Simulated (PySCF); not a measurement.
```xyz
15
charge 0, multiplicity 1
C    -1.9112   -0.3424   -0.8960
C    -1.4456   -0.4786    0.5494
O    -0.7055    0.6647    0.9551
C     0.5494    0.7671    0.4758
C     1.5438   -0.2542    0.5066
C     2.7035    0.2178   -0.0220
S     2.4974    1.8551   -0.4896
N     0.9380    1.9113   -0.0293
H    -1.0532   -0.2768   -1.5628
H    -2.5170   -1.1985   -1.1798
H    -2.4988    0.5661   -1.0015
H    -0.8520   -1.3912    0.6807
H    -2.2997   -0.5124    1.2294
H     1.4050   -1.2380    0.9133
H     3.6416   -0.2821   -0.1513
```

Geometry: an image of a reaction path computed with GFN2-xTB, not a minimum.

What structure does this define?

Formula C5H7NOS. As SMILES it reads `CCOc1ccsn1`. Independent rings (smallest set): 1 of 5 members, 1 of them aromatic. Among its groups: ether. Coordination: 2 C tetrahedral; 1 O bent; 3 C trigonal planar; 1 S bent; 1 N bent.

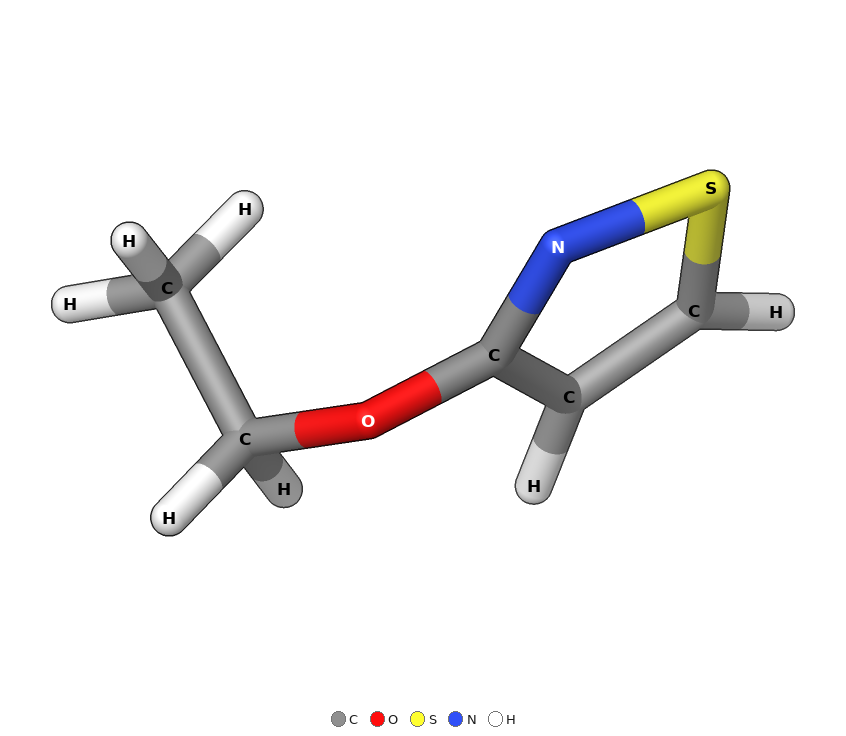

Time and hardware: the PBE0/pcSseg-1 NMR shielding run behind this (15 atoms in its input) needed 29 s of wall time on one thread of Intel Xeon Platinum 8488C, with a peak memory of 0.83 GiB. The host was shared, so the time is rough.
